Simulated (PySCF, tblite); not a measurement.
**C5H9BF2S: geometry, infrared bands and NMR shifts**

Aim: predict the infrared bands and NMR shifts of C5H9BF2S (`C=C(CC)SCB(F)F`).

The runs use tblite 0.8.0 and PySCF 2.14.0, with density-fitted response routines of our own; the level of theory stands in each step. All values are computed, except where a source is named. Atoms count from 0, in the outputs and in this text.

### Step 1. The molecule as given

18 atoms, charge 0, multiplicity 1; geometry from: force field or distance geometry start.

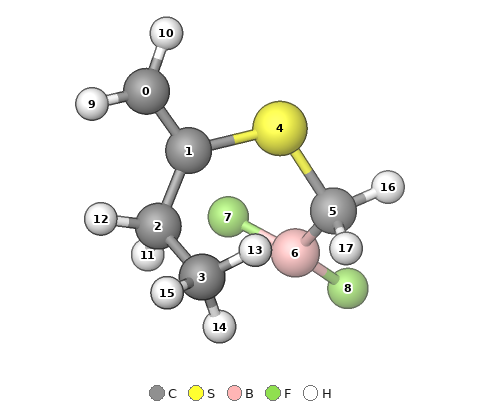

As it starts; carbon grey, sulfur yellow, boron pink, fluorine green, hydrogen white, atoms numbered.

### Step 2. Geometry optimisation with GFN2-xTB

The job: settings as JSON, then the geometry in Å.

```
{"job": {"kind": "relax", "xc": "GFN2-xTB", "basis": "xTB"}, "charge": 0, "multiplicity": 1}
C     -0.494400     2.370700     1.047400
C     -0.226400     1.145200     0.576400
C     -0.795800     0.736800    -0.697700
C     -1.713500    -0.460400    -0.639400
S      0.836600     0.133600     1.606000
C      1.180000    -1.498400     0.902300
B      2.058700    -1.389400    -0.440900
F      2.499300    -0.043200    -0.827500
F      3.019200    -2.482300    -0.669400
H     -1.141700     2.978700     0.445000
H     -0.101800     2.729200     1.999400
H     -0.040100     0.600100    -1.482800
H     -1.457700     1.600800    -1.036400
H     -1.752400    -0.918800     0.380900
H     -1.289500    -1.228100    -1.304400
H     -2.754100    -0.171500    -0.932700
H      1.880200    -1.985400     1.650500
H      0.284500    -2.111200     0.787000
```

Started as:

```bash
$ OMP_NUM_THREADS=1 python probes_run.py task.json out
```

One launch serves the whole session: the jobs run in the order shown.

Log:

```text
step      E/eV     max force
  0    -795.74585    3.922
  1    -796.43496    2.693
  2    -796.63313    3.936
  3    -796.84142    0.839
  4    -796.88690    0.544
  5    -796.94635    0.534
  6    -796.96351    0.475
  7    -796.99724    0.394
  8    -797.01834    0.497
  9    -797.03933    0.435
 10    -797.05439    0.360
 11    -797.06896    0.289
 12    -797.08063    0.373
 13    -797.09116    0.350
 14    -797.10107    0.307
 15    -797.10974    0.346
 16    -797.11600    0.230
 17    -797.11962    0.154
 18    -797.12215    0.137
 19    -797.12496    0.200
 20    -797.12905    0.254
 21    -797.13429    0.236
 22    -797.13939    0.155
 23    -797.14354    0.126
 24    -797.14723    0.143
 25    -797.15099    0.155
 26    -797.15411    0.112
 27    -797.15638    0.116
 28    -797.15831    0.123
 29    -797.16033    0.118
 30    -797.16253    0.105
 31    -797.16479    0.123
 32    -797.16713    0.109
 33    -797.16991    0.142
 34    -797.17330    0.146
 35    -797.17721    0.126
 36    -797.18154    0.163
 37    -797.18605    0.196
 38    -797.19018    0.196
 39    -797.19345    0.175
 40    -797.19602    0.154
 41    -797.19884    0.139
 42    -797.20280    0.163
 43    -797.20750    0.159
 44    -797.21197    0.149
 45    -797.21592    0.151
 46    -797.21982    0.185
 47    -797.22135    0.243
 48    -797.22725    0.191
 49    -797.23055    0.202
 50    -797.23561    0.148
 51    -797.23918    0.170
 52    -797.24407    0.157
 53    -797.24812    0.143
 54    -797.25098    0.146
 55    -797.25353    0.119
 56    -797.25802    0.161
 57    -797.26355    0.206
 58    -797.26683    0.302
 59    -797.27110    0.274
 60    -797.27599    0.215
 61    -797.28328    0.208
 62    -797.28847    0.244
 63    -797.29320    0.304
 64    -797.29554    0.177
 65    -797.29951    0.132
 66    -797.30273    0.203
 67    -797.30612    0.219
 68    -797.30985    0.239
 69    -797.31358    0.190
 70    -797.31712    0.166
 71    -797.31951    0.223
 72    -797.32284    0.147
 73    -797.32627    0.123
 74    -797.32999    0.132
 75    -797.33274    0.141
 76    -797.33490    0.108
 77    -797.33674    0.108
 78    -797.33853    0.109
 79    -797.34004    0.117
 80    -797.34231    0.096
 81    -797.34388    0.092
 82    -797.34519    0.063
 83    -797.34573    0.068
 84    -797.34685    0.056
 85    -797.34780    0.059
 86    -797.34859    0.052
 87    -797.34920    0.054
 88    -797.34968    0.047
 89    -797.35021    0.047
 90    -797.35091    0.047
 91    -797.35157    0.047
 92    -797.35197    0.060
 93    -797.35219    0.046
 94    -797.35239    0.031
 95    -797.35269    0.035
 96    -797.35292    0.046
 97    -797.35312    0.046
 98    -797.35334    0.041
 99    -797.35369    0.044
100    -797.35420    0.046
101    -797.35476    0.063
102    -797.35525    0.069
103    -797.35568    0.057
104    -797.35612    0.045
105    -797.35662    0.044
106    -797.35708    0.040
107    -797.35745    0.046
108    -797.35783    0.040
109    -797.35829    0.046
110    -797.35872    0.035
111    -797.35898    0.035
112    -797.35912    0.030
113    -797.35924    0.029
114    -797.35942    0.027
115    -797.35961    0.030
116    -797.35975    0.026
117    -797.35985    0.025
118    -797.35994    0.024
119    -797.36003    0.021
120    -797.36011    0.017
121    -797.36017    0.015
122    -797.36021    0.015
123    -797.36026    0.017
124    -797.36033    0.019
125    -797.36040    0.020
126    -797.36048    0.019
127    -797.36057    0.026
128    -797.36071    0.033
129    -797.36091    0.029
130    -797.36110    0.024
131    -797.36122    0.023
132    -797.36130    0.021
133    -797.36139    0.024
134    -797.36147    0.018
135    -797.36152    0.014
136    -797.36155    0.013
137    -797.36158    0.014
138    -797.36161    0.013
139    -797.36165    0.013
140    -797.36169    0.013
141    -797.36171    0.015
142    -797.36174    0.016
143    -797.36177    0.013
144    -797.36180    0.017
145    -797.36184    0.016
146    -797.36188    0.015
147    -797.36191    0.011
148    -797.36194    0.010
```

The steps of the relaxation: (not every step is listed)

| step | energy from step 0 (eV) | largest force (eV/Å) |
| --- | --- | --- |
| 0 | 0.0000 | 3.9217 |
| 1 | -0.6891 | 2.6931 |
| 2 | -0.8873 | 3.9363 |
| 3 | -1.0956 | 0.8385 |
| 4 | -1.1410 | 0.5440 |
| 5 | -1.2005 | 0.5342 |
| 6 | -1.2177 | 0.4752 |
| 7 | -1.2514 | 0.3936 |
| 8 | -1.2725 | 0.4974 |
| 21 | -1.3884 | 0.2362 |
| 34 | -1.4275 | 0.1460 |
| 47 | -1.4755 | 0.2428 |
| 60 | -1.5301 | 0.2155 |
| 73 | -1.5804 | 0.1233 |
| 86 | -1.6027 | 0.0525 |
| 99 | -1.6078 | 0.0438 |
| 112 | -1.6133 | 0.0299 |
| 125 | -1.6146 | 0.0202 |
| 138 | -1.6158 | 0.0125 |
| 143 | -1.6159 | 0.0126 |
| 144 | -1.6159 | 0.0169 |
| 145 | -1.6160 | 0.0155 |
| 146 | -1.6160 | 0.0145 |
| 147 | -1.6161 | 0.0112 |
| 148 | -1.6161 | 0.0096 |

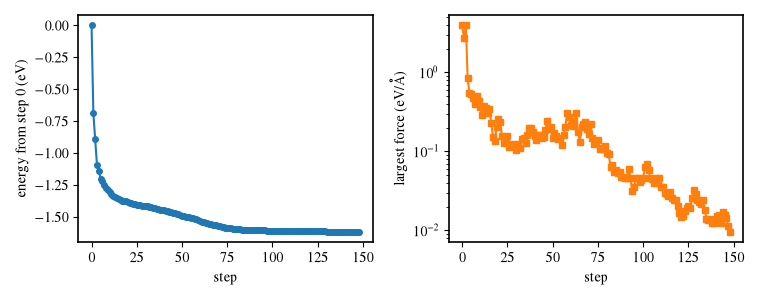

Energy and force, step by step.

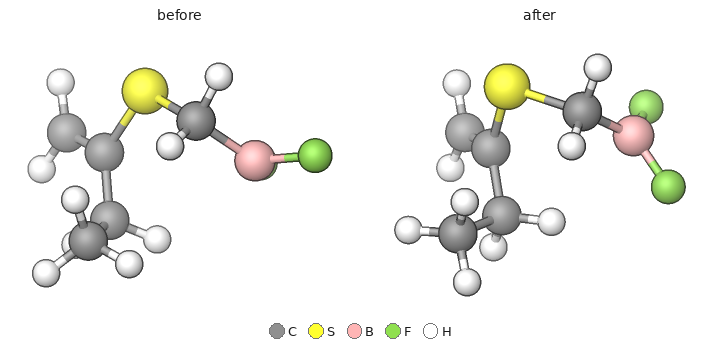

The geometry before (left) and after (right).

Close pairs (by a distance rule), those that changed most:

| bond | before (Å) | after (Å) | change (Å) |
| --- | --- | --- | --- |
| B6–F7 | 1.468 | 1.313 | -0.156 |
| B6–F8 | 1.473 | 1.320 | -0.153 |
| C2–H12 | 1.140 | 1.092 | -0.048 |
| C5–H16 | 1.135 | 1.091 | -0.043 |
| C1–C2 | 1.454 | 1.497 | +0.043 |
| S4–C5 | 1.810 | 1.846 | +0.036 |
| C5–B6 | 1.609 | 1.575 | -0.034 |
| C3–H13 | 1.119 | 1.087 | -0.032 |

The next job starts from the end point, and lists it.

### Step 3. Infrared spectrum with GFN2-xTB

The job: settings as JSON, then the geometry in Å.

```
{"job": {"kind": "ir", "xc": "GFN2-xTB", "basis": "xTB"}, "charge": 0, "multiplicity": 1}
C     -0.278512     2.267277     0.799376
C     -0.236036     0.971221     0.526976
C     -0.736083     0.358211    -0.744346
C     -1.992756    -0.477958    -0.501541
S      0.318337    -0.130804     1.809574
C      1.276348    -1.423906     0.905326
B      2.260777    -0.828168    -0.169626
F      3.029329     0.215506     0.038659
F      2.388858    -1.359287    -1.371567
H     -0.681051     2.974824     0.094493
H      0.072013     2.658724     1.737716
H      0.039921    -0.268219    -1.193039
H     -0.960813     1.160350    -1.450463
H     -1.798986    -1.270696     0.217252
H     -2.332589    -0.926129    -1.431862
H     -2.787978     0.149582    -0.105618
H      1.827355    -1.909179     1.712490
H      0.583106    -2.155032     0.489902
```

Log:

```text
mode    cm-1     km/mol
  1     -25.5      0.13
  2      40.6      0.76
  3      70.6      0.92
  4      89.7      1.03
  5     123.5      4.52
  6     181.3      0.44
  7     208.2      0.73
  8     217.5      1.50
  9     289.5      1.99
 10     362.4      3.79
 11     389.6      1.00
 12     410.6     28.16
 13     494.2     35.33
 14     542.1      0.36
 15     624.2     10.23
 16     684.3     15.37
 17     697.8     22.55
 18     781.9     40.96
 19     793.3     13.26
 20     826.8      5.39
 21     879.0     24.89
 22     897.2      3.41
 23    1013.3     11.10
 24    1034.6     37.92
 25    1070.1      3.78
 26    1084.2      3.04
 27    1151.6     11.26
 28    1178.0     26.22
 29    1238.2      3.12
 30    1253.5    421.43
 31    1293.8    334.69
 32    1309.5      1.88
 33    1395.5      1.39
 34    1411.0      2.67
 35    1419.3     15.42
 36    1483.1      0.83
 37    1492.3      3.35
 38    1502.3      3.68
 39    1677.0     36.56
 40    2962.7     36.69
 41    2982.2      6.24
 42    2984.2     19.75
 43    2991.9      2.64
 44    3037.9     32.16
 45    3040.2     39.18
 46    3044.7     16.29
 47    3104.4      9.82
 48    3142.0     24.50
```

The strongest bands and the atoms that carry them (share of the mass-weighted mode):

| cm⁻¹ | km/mol | atoms |
| --- | --- | --- |
| 494 | 35.3 | B6 41 %, F8 21 %, F7 14 % |
| 782 | 41.0 | C5 34 %, H17 25 %, H16 17 %, F7 12 % |
| 1035 | 37.9 | H16 54 %, H17 29 % |
| 1254 | 421.4 | B6 65 %, F8 16 % |
| 1294 | 334.7 | B6 71 %, F7 20 % |
| 1677 | 36.6 | C1 52 %, C0 41 % |
| 2963 | 36.7 | H11 77 %, H12 14 % |
| 3040 | 39.2 | H14 75 % |

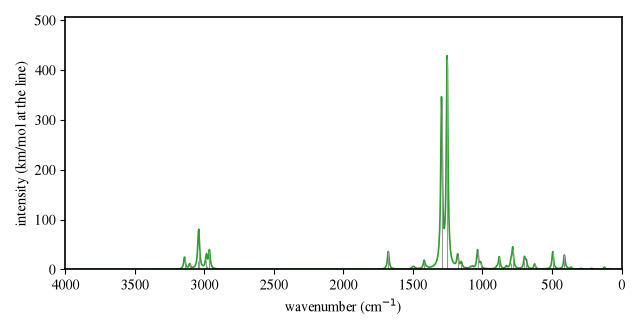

The infrared spectrum from these modes, unscaled. Lines are broadened to a width of 14 cm⁻¹ (Lorentzian).

### Step 4. Nuclear shieldings: PBE0/pcSseg-1

Settings changed since step 3:

```diff
@@ -1,2 +1,2 @@
-{"job": {"kind": "ir", "xc": "GFN2-xTB", "basis": "xTB"}, "charge": 0, "multiplicity": 1}
+{"job": {"kind": "nmr", "xc": "PBE0", "basis": "pcSseg-1"}, "charge": 0, "multiplicity": 1}
 C     -0.278512     2.267277     0.799376
```

Level: GIAO PBE0/pcSseg-1 NMR shielding, non-relativistic, gas phase.

Log:

```text
coarse grid: 15896 points
cycle   1  E = -817.9688264121  dE =  9.885e-01  |g| = 6.876e-01  |ddm| = 3.833e+00
cycle   2  E = -817.9154177269  dE =  5.341e-02  |g| = 9.328e-01  |ddm| = 9.815e-01
cycle   3  E = -818.0562364295  dE = -1.408e-01  |g| = 8.267e-02  |ddm| = 5.529e-01
cycle   4  E = -818.0575610855  dE = -1.325e-03  |g| = 3.650e-02  |ddm| = 1.038e-01
cycle   5  E = -818.0578509510  dE = -2.899e-04  |g| = 1.364e-02  |ddm| = 4.532e-02
cycle   6  E = -818.0578927863  dE = -4.184e-05  |g| = 3.362e-03  |ddm| = 1.510e-02
cycle   7  E = -818.0578953590  dE = -2.573e-06  |g| = 8.914e-04  |ddm| = 3.407e-03
final grid: 150552 points
cycle   8  E = -818.1231261675  dE = -7.486e-05  |g| = 9.885e-03  |ddm| = 3.598e-02
cycle   9  E = -818.1231140516  dE =  1.212e-05  |g| = 1.199e-02  |ddm| = 1.969e-02
cycle  10  E = -818.1231502045  dE = -3.615e-05  |g| = 9.352e-04  |ddm| = 1.228e-02
cycle  11  E = -818.1231503847  dE = -1.802e-07  |g| = 3.824e-04  |ddm| = 1.423e-03
cycle  12  E = -818.1231504158  dE = -3.108e-08  |g| = 1.226e-04  |ddm| = 3.898e-04
cycle  13  E = -818.1231504197  dE = -3.900e-09  |g| = 3.039e-05  |ddm| = 1.599e-04
cycle  14  E = -818.1231504199  dE = -2.021e-10  |g| = 8.091e-06  |ddm| = 3.466e-05
converged SCF energy = -818.1231504199

GIAO shielding tensors (ppm)
atom      isotropic    diamagn.    paramagn.     s11        s22        s33       span
  0 C       66.700     251.837    -185.136    -37.954     91.037    147.018    184.972
  1 C       29.271     264.662    -235.391    -81.347     34.961    134.198    215.546
  2 C      152.897     248.275     -95.379    139.023    149.825    169.842     30.820
  3 C      169.637     247.432     -77.795    156.910    165.387    186.615     29.705
  4 S      462.634    1057.658    -595.025    327.626    401.784    658.490    330.864
  5 C      169.728     257.481     -87.753    156.900    167.692    184.591     27.691
  6 B       73.313     192.346    -119.033     49.136     82.119     88.684     39.548
  7 F      239.582     467.523    -227.940     62.999    277.432    378.316    315.317
  8 F      234.692     466.931    -232.238     59.288    287.681    357.109    297.821
  9 H       26.160      31.634      -5.474     22.107     25.128     31.245      9.138
 10 H       26.172      31.253      -5.081     22.557     24.223     31.736      9.179
 11 H       29.739      34.043      -4.304     24.866     29.763     34.589      9.723
 12 H       29.406      32.734      -3.328     25.216     28.139     34.861      9.645
 13 H       30.102      30.798      -0.696     25.001     31.439     33.866      8.865
 14 H       30.578      29.353       1.226     26.392     27.307     38.036     11.644
 15 H       30.768      29.725       1.044     26.704     28.379     37.223     10.519
 16 H       29.937      28.713       1.224     24.985     27.118     37.709     12.724
 17 H       29.294      32.635      -3.341     24.533     28.459     34.890     10.356
```

It took 87 s on 1 thread of Arm Neoverse N1, shared host; peak memory 0.88 GiB.

The references, computed at this level on geometries of the same kind, shield at (ppm): ¹H TMS 31.72, ¹³C TMS 186.9, ¹⁹F CFCl3 170.9, ¹¹B BF3·OEt2 100.1, ³³S CS2 504. Their shielding less the atom's gives the shift. The references are single molecules in the gas phase, so shifts against H2O, NH3, PH3, H3PO4 or CFCl3 are not on the usual liquid scales and can be off by tens of ppm. Atoms listed in one row are averaged.

| atoms | environment | σ (ppm) | δ (ppm) | δ scaled to CDCl3 |
| --- | --- | --- | --- | --- |
| C1 | fully substituted alkene carbon | 29.3 | 157.7 | 147.5 |
| C0 | terminal =CH2 carbon | 66.7 | 120.2 | 115.4 |
| C2 | allylic sp3 CH2 | 152.9 | 34.0 | 31.3 |
| C3 | methyl carbon | 169.6 | 17.3 | 15.0 |
| C5 | sp3 CH2 bonded to B and S | 169.7 | 17.2 | 10.5 |
| H9 | hydrogen on a terminal =CH2 carbon | 26.16 | 5.56 | 5.34 |
| H10 | hydrogen on a terminal =CH2 carbon | 26.17 | 5.55 | 5.33 |
| H11, H12 | hydrogen on an allylic sp3 CH2 | 29.57 | 2.14 | 2.13 |
| H16, H17 | hydrogen on an sp3 CH2 bonded to B and S | 29.62 | 2.10 | 2.09 |
| H13, H14, H15 | hydrogen on a methyl carbon | 30.48 | 1.23 | 1.27 |
| S4 | sulfide sulfur | 463 | 41 | – |
| B6 | boron bonded to C, 2 F | 73.3 | 26.8 | – |
| F7, F8 | fluorine bonded to B | 237.1 | -66.2 | – |

The scaled column applies a straight-line fit of computed shieldings to shifts measured in CDCl3, with any fitted terms for Cl, Br or S neighbours, and one for carbons that bear F (root-mean-square error 0.16 ppm for H, 1.9 ppm for C).

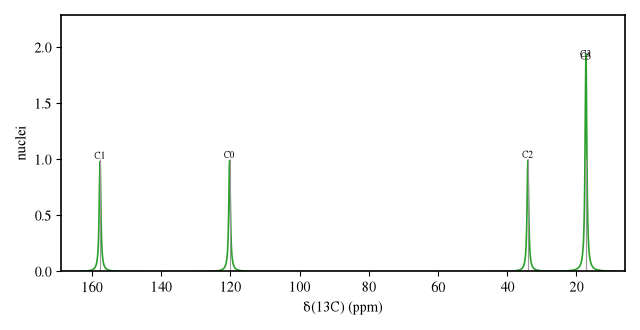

¹³C lines at the computed shifts, without couplings. Lines are broadened to a width of 0.56 ppm (Lorentzian).

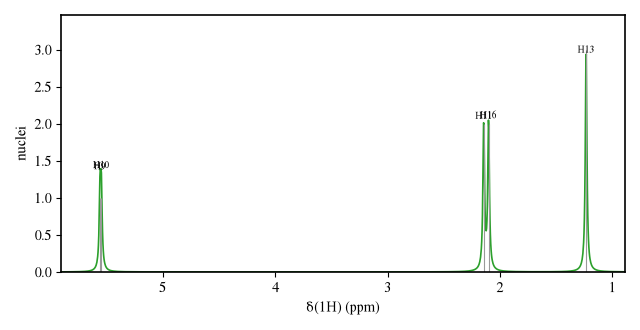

¹H lines at the computed shifts, without couplings. Lines are broadened to a width of 0.02 ppm (Lorentzian).

Charges from the same density, by scheme (e):

| atoms | Mulliken | IAO | Hirshfeld | ESP fit |
| --- | --- | --- | --- | --- |
| C0 | -0.03 | -0.33 | -0.11 | -0.41 |
| C1 | -0.49 | -0.09 | -0.01 | -0.03 |
| C2 | -0.17 | -0.25 | -0.07 | 0.26 |
| C3 | -0.26 | -0.41 | -0.12 | -0.29 |
| S4 | 0.10 | 0.13 | 0.03 | -0.12 |
| C5 | -0.59 | -0.54 | -0.15 | -0.66 |
| B6 | 0.80 | 0.73 | 0.31 | 0.71 |
| F7, F8 | -0.28 | -0.31 | -0.14 | -0.27 |

IAO charges:

C0 -0.33; C1 -0.09; C2 -0.25; C3 -0.41; S4 0.13; C5 -0.54; B6 0.73; F7 -0.30; F8 -0.31; H9 0.15; H10 0.16; H11 0.13; H12 0.15; H13 0.14; H14 0.14; H15 0.15; H16 0.19; H17 0.17

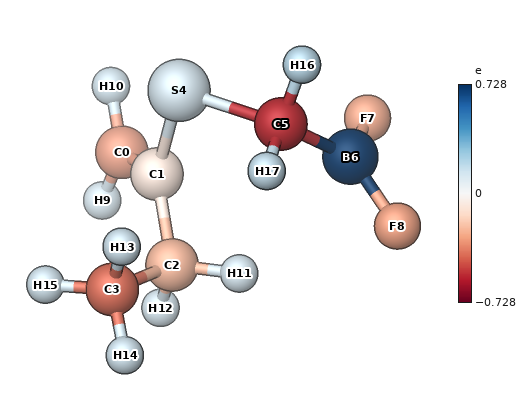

IAO charges, as colours on the atoms.

Mayer bond orders: C0–C1 1.93, C1–C2 0.99, C2–C3 1.05, C1–S4 1.06, S4–C5 0.97, C5–B6 0.94, B6–F7 1.15, B6–F8 1.09.

The fields below are evaluated on a grid from the run's orbitals.

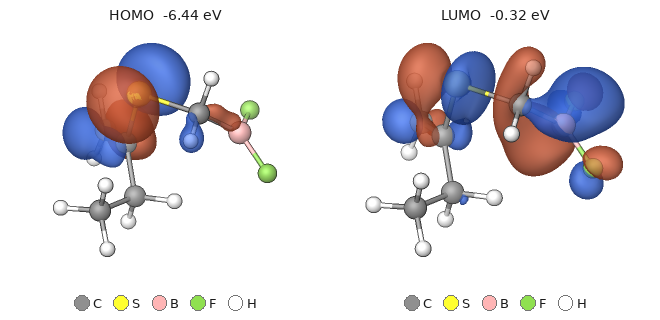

PBE0/pcSseg-1 orbitals near the gap, drawn at the value that encloses 70 % of each; the two colours are the two signs.

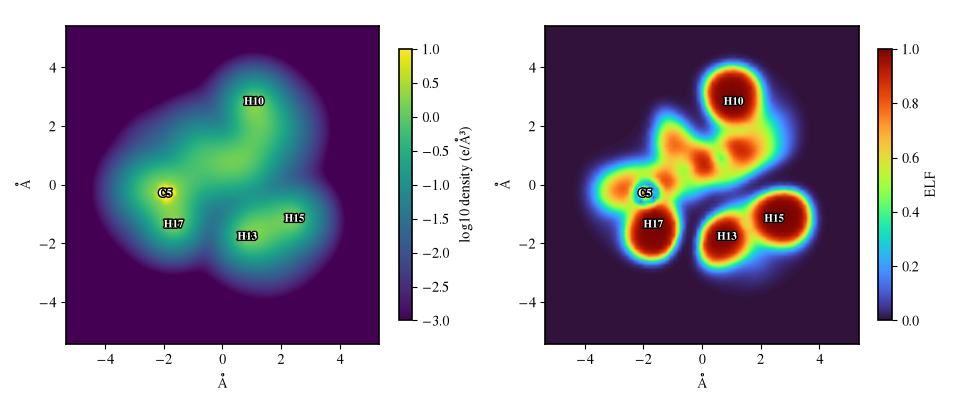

Density (left) and ELF (right) in a plane through or near 5 of the atoms.

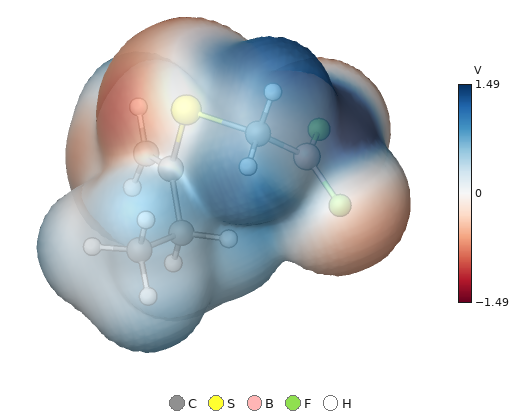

The potential that a unit positive charge feels on the 0.002 e/bohr³ surface, from -0.92 V near S4 to 1.49 V near B6.

### Step 5. Summary of results

| quantity | value |
| --- | --- |
| strongest single infrared mode (GFN2-xTB) | 1254 cm⁻¹, 421 km/mol |
| zero-point energy (GFN2-xTB) | 84.2 kcal/mol |
| ¹³C shifts against TMS (PBE0/pcSseg-1) | 157.7, 120.2, 34.0, 17.3, 17.2 ppm |
| ¹H shifts against TMS (PBE0/pcSseg-1, means over atoms taken as alike) | 5.56, 5.55, 2.14, 2.10, 1.23 ppm |
| ³³S shifts against CS2 (PBE0/pcSseg-1) | 41 ppm |
| ¹¹B shifts against BF3·OEt2 (PBE0/pcSseg-1) | 26.8 ppm |
| ¹⁹F shifts against CFCl3 (PBE0/pcSseg-1, means over atoms taken as alike) | -66.2 ppm |
| surface potential, least and greatest | -0.92 V and 1.49 V |

In words: The optimisation took 148 steps and gained 1.616 eV; among the close pairs (by a distance rule), B6–F7 changed most, from 1.468 to 1.313 Å. The lowest mode is imaginary (26i cm⁻¹), so the xTB geometry is not a minimum. The strongest single mode, at 1254 cm⁻¹, moves mainly B6. Unscaled tight-binding wavenumbers are off by several per cent, some by more. Its intensities can rank the bands wrongly. The most deshielded carbon is C1 (fully substituted alkene carbon), at 157.7 ppm: as expected for a trigonal carbon in a double bond. At PBE0/pcSseg-1: The largest span, 331 ppm, is at S4, where the paramagnetic term is -595 ppm. At PBE0/pcSseg-1, counted by nearest atom on the grid, the HOMO lies on S4 58 %; C0 17 %, the LUMO on B6 35 %; S4 17 %.
